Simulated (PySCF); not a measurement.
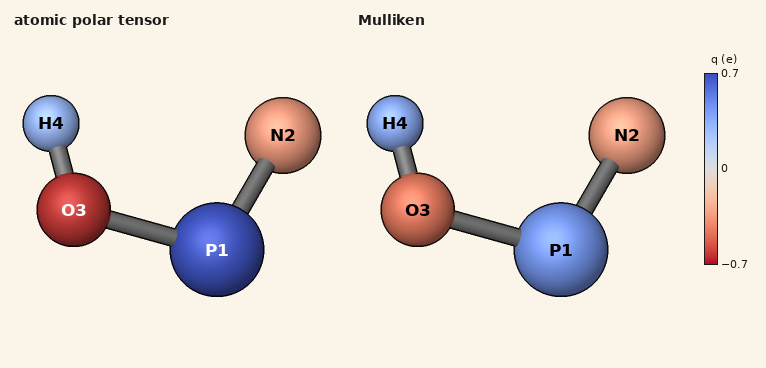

Atomic charges of one calculation by 2 schemes, on one colour scale. State: neutral, doublet. Computed geometry: PBE0/def2-TZVP optimisation. Level of theory: PBE0/def2-TZVP (PySCF 2.14.0).

Which scheme gives the most polar picture (largest mean size of the charges)?

The atomic polar tensor charges are the largest in size here.

On which atom do the schemes disagree most?

On P1 (from 0.42 to 0.66 e).

List the charges (e), one line for each set of equivalent atoms.

```
atom  atomic polar tensor  Mulliken
  P1                 0.66      0.42
  N2                −0.32     −0.32
  O3                −0.62     −0.44
  H4                 0.28      0.34
```

Time and hardware: the PySCF run behind this (4 atoms in its input) took 42 s of wall time on 4 threads of Arm Neoverse V2. The host was shared, so the time is rough.
